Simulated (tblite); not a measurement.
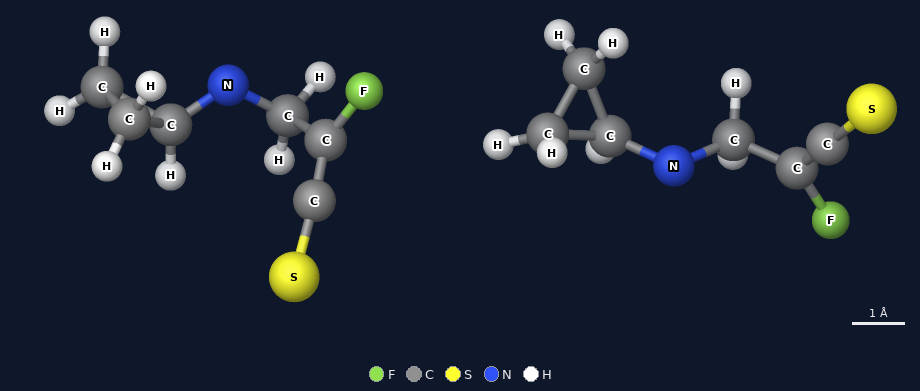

Two geometries of C$_{6}$H$_{7}$FNS (multiplicity 2), drawn at one scale. One is the start of a relaxation, the other its converged end. The picture is a ball-and-stick view, seen from a free direction.

Theory: GFN2-xTB geometry optimisation, gas phase in tblite 0.8.0. 

**Which of the two is the end point?**

The left one is the relaxed one. The atom that moves furthest after the best rigid fit is the S atom (4.21 Å). Largest moves by element: S 4.21 Å, F 2.96 Å, H 1.95 Å, N 1.68 Å, C 1.53 Å. Among the contacts that change: C–S 1.814 → 1.566 Å, C–N 1.462 → 1.359 Å, C–N 1.456 → 1.394 Å, C–C 1.492 → 1.543 Å. Bond angles that change, for instance: C–C–S 178.2° → 167.7°, F–C–C 116.1° → 124.6°, C–N–C 111.5° → 118.1°. Groups turn about C–C by about 170°, C–N by about 95°, C–N by about 70°. The energy falls by 166.8 kJ/mol in 216 geometry steps. Cost: 1.4 s on 1 thread of Arm Neoverse V2 (shared host).
